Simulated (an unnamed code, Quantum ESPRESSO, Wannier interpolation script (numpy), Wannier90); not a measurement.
# 1T MoFI monolayer in the unnamed code and in Quantum ESPRESSO with Wannier90, part 3 of 3

The same cell of 1T MoFI monolayer goes through two programs. Which numbers are robust?

unnamed code, and Quantum ESPRESSO with Wannier90; PBE with U = 1 eV on Mo, plane waves, spinors with spin–orbit coupling; Wannier interpolation.

So far. Step 7 (Interpolation on dense meshes): On the meshes from coarse to fine the spin Hall component z:xy at 300 K reads -0.274, -0.274 and -0.274 (hbar/e) e²/h. The last step changes it by under 1 %, so at the Fermi energy the sum has settled for this model. Step 8 (The state with spin–orbit coupling, Quantum ESPRESSO): The run ends ferromagnetic, in the typed pattern.

### Step 12. Interpolation on dense meshes

Level of this step: Wannier interpolation of PBE+U plane-wave DFT on spinors with spin-orbit coupling, PseudoDojo norm-conserving fully relativistic potentials; rigid bands, intrinsic parts; majority spin along the axis (Wannier interpolation script (numpy)).

The same sums are made on Wannier90's model.

A script takes Wannier90's subspace and gauge as they are, with no iterations of its own, and reads the exact spin matrices. Pairs of states closer than 0.02 eV are damped in the spin and orbital sums (the key broadening serves the optics alone). Meshes are rounded to multiples of the Wannier mesh, and the results are averaged over the point group, which imposes its zeros and equalities. The cell holds 16.0 Å along the normal, vacuum included. Logs give S/cm of that cell; tables and results give the sheet's conductance, and components with a current or field along the normal have no meaning. The axis is that of the majority spin, which the programs print as a positive magnetization.

Contents of berry.in:

```
seed = w
model = wannier90
reduce_mesh = true
fermi_energy = 1.13287
temperature = 300
threads = 4
electrons = 20
moments = -0.000 -0.000 1.388  -0.000 0.000 0.041  0.000 -0.000 -0.011
meshes = 52 52 1  108 108 1  164 164 1
outer_window = -23.58 19.46
frozen_window = -23.58 3.12
broadening = 0.2
plane = -0.5 -0.5 -0.0  1 0 0  0 1 0
plane_points = 61
node_window = 0.2
node_mesh = 14
```

Run with:

```bash
> python berry.py berry.in
```

Output:

```text
Wannier interpolation of Berry-phase quantities

 bands 94, functions 28, k-points 16 (4 4 1), neighbours 8
 states in the outer window: 88 to 93; frozen: 25 to 27
 subspace: Omega_I = 29.3509 A^2 [...]; least singular value of the projections 1.84e-01; [...]; share on the trial orbitals 0.9223
 total spread 40.0023 A^2
   n      centre (A)                     spread (A^2)
   1    0.0000    0.0000    9.1785     2.4111
   2    0.0000    0.0000    9.2274     2.6162
   3    0.0000    0.0000    8.1406     1.2887
   4    0.0000    0.0000    8.0626     1.7049
   5    0.0000    0.0369    8.1304     1.4622
   6    0.0000    0.0395    8.1205     1.5249
[...]
sums are averaged over 6 operations of the point group (3 with time reversal)
 Fermi level of the model for 20 electrons at 300 K: 1.0875 eV (-45 meV from the typed one)
 model ready after 1 s

 anomalous Hall conductivity at the Fermi level (S/cm)
   mesh            T = 0: yz          zx          xy    |  T: yz          zx          xy       seconds   points summed
   52   52    1          0.0         0.0      -117.2  |         0.0         0.0      -118.2       1.0      2704
  108  108    1          0.0         0.0      -117.7  |         0.0         0.0      -118.3       0.8      2176
  164  164    1          0.0         0.0      -117.1  |         0.0         0.0      -118.2       1.8      4816
 mesh 52 52 1: spin Hall z:xy x:yz y:zx     -59.7      -1.0      -1.8; orbital     214.6     -89.2    -149.8; Nernst   0.000   0.000  -0.370
 mesh 108 108 1: spin Hall z:xy x:yz y:zx     -59.8      -1.0      -1.8; orbital     214.6     -89.2    -149.9; Nernst   0.000   0.000  -0.370
 mesh 164 164 1: spin Hall z:xy x:yz y:zx     -59.7      -1.0      -1.8; orbital     214.6     -89.2    -149.8; Nernst   0.000   0.000  -0.371
 largest part removed by the averaging on the shifted mesh 52 52 1 (noise of model and mesh): ahc 0, shc 0, ohc 0

 at the Fermi level, T = 300 K: states below 20.000, density of states 0.831 /eV a cell
 anomalous Nernst conductivity yz zx xy (A/(m K)):     0.000     0.000    -0.371
 plasma energies xx yy zz (eV):    0.894    0.894    0.000
 spin moment of the model (muB):    0.000    0.000    2.006
 orbital moment about the atoms (muB):   0.0000   0.0000   0.0605
 spin Hall conductivity ((hbar/e) S/cm); rows current, columns field
   x         6.4        0.0        0.0
             0.0       -6.4       -1.0
             0.0        1.8        0.0
   y         0.0       -6.4        1.0
            -6.4        0.0        0.0
            -1.8        0.0        0.0
   z         0.0      -59.7        0.0
            59.7        0.0        0.0
             0.0        0.0        0.0
 orbital (atom-centred) Hall conductivity ((hbar/e) S/cm); rows current, columns field
   x       121.7        0.0        0.0
             0.0     -121.7      -89.2
             0.0      149.8        0.0
   y         0.0     -121.7       89.2
          -121.7        0.0        0.0
          -149.8        0.0        0.0
   z         0.0      214.6        0.0
          -214.6        0.0        0.0
             0.0        0.0        0.0
 Berry curvature dipole D_ab:   0.0000  -0.0009   0.0000   0.0009   0.0000   0.0000   0.0000   0.0000   0.0000

[...]
curvature map on 61 x 61 points: largest |Omega| x y z (A^2)        1.6        1.5       39.3

 touching points of neighbouring bands within 0.2 eV: 0 found (0 s; the search isn't exhaustive)
    k (fractional)              lower band  E-EF (eV)  Chern number

 done after 6 s
```

Elapsed: 6.6 s, on 4 threads of Arm Neoverse V2, shared host; peak memory 0.15 GiB.

Counting electrons on the dense mesh moves the Fermi energy by -45 meV from the typed one; the mesh and smearing of the self-consistent run and the miss of the model all enter. All sums of the script use the moved value.

The model follows the run's bands within 1.5 eV of the Fermi energy to 27 meV r.m.s. and 162 meV at worst, inside the 50 and 400 meV that were set as limits.

On the meshes from coarse to fine the Hall conductance at 300 K reads -0.487, -0.487 and -0.487 e²/h. The last step changes it by under 1 %, so at the Fermi energy the sum has settled for this model.

On the meshes from coarse to fine the spin Hall component z:xy at 300 K reads -0.246, -0.246 and -0.246 (hbar/e) e²/h. The last step changes it by under 1 %, so at the Fermi energy the sum has settled for this model.

### Step 13. The two chains compared

Potentials: norm-conserving in the unnamed code, norm-conserving in Quantum ESPRESSO (PseudoDojo in both, but not the same files for I). Cutoffs 910 and 966 eV, self-consistent meshes 7×7×1 and 7×7×1, smearing 0.05 and 0.05 eV. U acts on each program's own orbitals.

```
                                              quantity  unnamed  Quantum ESPRESSO
                          Hall conductivity, xy (e²/h)   -0.553            -0.487
                        Nernst conductivity, xy (nA/K)   -0.595            -0.591
                spin Hall conductivity ((hbar/e) e²/h)   -0.274            -0.246
miss along the path near the Fermi energy, r.m.s. (eV)  0.02452            0.0274
```

The runs together. Table of anomalous Hall conductivity by shift of the Fermi energy, zero at the neutral filling:

```
shift of the Fermi energy (eV)  unnamed (e²/h)  Quantum ESPRESSO (e²/h)
                          -1.4          0.368                    0.347
                          -1.2          0.705                    0.733
                          -1.0           0.18                    0.162
                          -0.8          0.002                    0.003
                          -0.6        -0.0110                 -0.01000
                          -0.4         -0.023                   -0.028
                          -0.2         -0.512                   -0.653
                           0.0         -0.553                   -0.487
                           0.2         -0.222                    -0.34
                           0.4         -0.659                   -0.643
                           0.6          -1.26                    -1.19
                           0.8          -0.68                    -0.86
                           1.0          -0.25                    -0.48
                           1.2          -1.20                    -1.27
                           1.4         -0.884                   -0.492
```

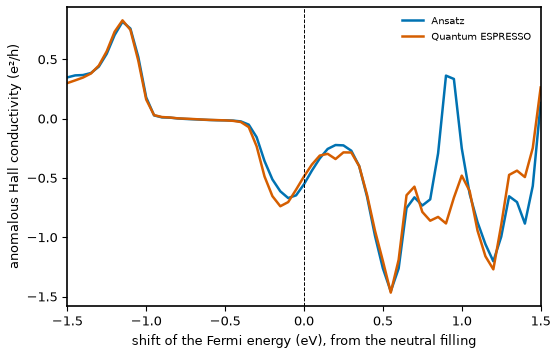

Anomalous Hall conductivity against shift of the Fermi energy.

### Step 14. By hand

The log gives -118.2 S/cm for a cell 15.96 Å high. A sheet's conductance is that value times the height: -118.2 S/cm × 15.96×10⁻⁸ cm = -1.886×10⁻⁵ S. One quantum is e²/h = 3.874×10⁻⁵ S, so the sheet carries -0.487 e²/h, whatever the vacuum.

### Step 15. What came out

```
Hall conductivity, xy, unnamed           : -0.553 e²/h
Hall conductivity, xy, Quantum ESPRESSO  : -0.487 e²/h
spin Hall conductivity, unnamed          : -0.274 (hbar/e) e²/h
spin Hall conductivity, Quantum ESPRESSO : -0.246 (hbar/e) e²/h
direct gap above the lowest 28 bands     : open
Chern numbers of the planes              : 1
```

What this shows: The Hall conductivities, -0.553 and -0.487, differ by 12 % of the larger. A finite Chern number means a quantised Hall conductance where the Fermi energy lies in the gap. But these bands overlap the next ones in energy by 0.26 eV, so the system conducts: the index belongs to the lowest 28 bands, and no quantised response follows. A mesh can miss a narrow touching and give a false number, so a finite value wants a check on a finer mesh. Semilocal functionals can invert narrow gaps falsely. The spin Hall conductivities, -0.274 and -0.246, differ by 10 % of the larger. A shift of the Fermi energy by ±0.1 eV moves the largest component of the unnamed-code model between -0.669 and -0.335 e²/h, so doping, disorder or another functional can change it much. Leaving out the off-diagonal position elements (the tight-binding limit) moves the Hall vector by 2.5 %. Over the scan the two curves (xy) lie furthest apart at a shift of 0.90 eV (0.363 against -0.883), which is 85 % of the larger curve's peak. Both models are summed by one script on like meshes, so this tests the states and the Wannier functions, not the sum. The spin operators differ too: projected for the unnamed code, exact for Quantum ESPRESSO. The self-consistent runs give net moments of 2.01 and 2.01 μB a cell. In the results only the spin Hall component with the spin along the moments is given; where spin–orbit splittings are small, it also hangs on the damping of close pairs (0.02 eV here). Only the intrinsic part is computed; wherever there are carriers, scattering adds side-jump and skew parts of either sign. The typed magnetic state was kept; it was not shown to be the lowest, and a real sample may order otherwise.

[Logs and program files are shortened in this print: banners, set-up blocks, solver, clock and traceback lines can be left out without a mark of their own.]

[Logs are printed without paths, hosts, clocks, repeated set-up lines and the standing remarks that a program may print on its own settings, such as how far it seeks lower states.]

[Hosts, paths, dates, database ids (printed as entryN), source tags and the programs' standing remarks are cut or masked in the printed files.]

[Where a cell is said to come from a database of computed structures, the database is the Materials Project.]

[Lattice constants of own cells that a recipe calls measured were typed without a cited source.]

[This study's Quantum ESPRESSO runs used version 7.5.]
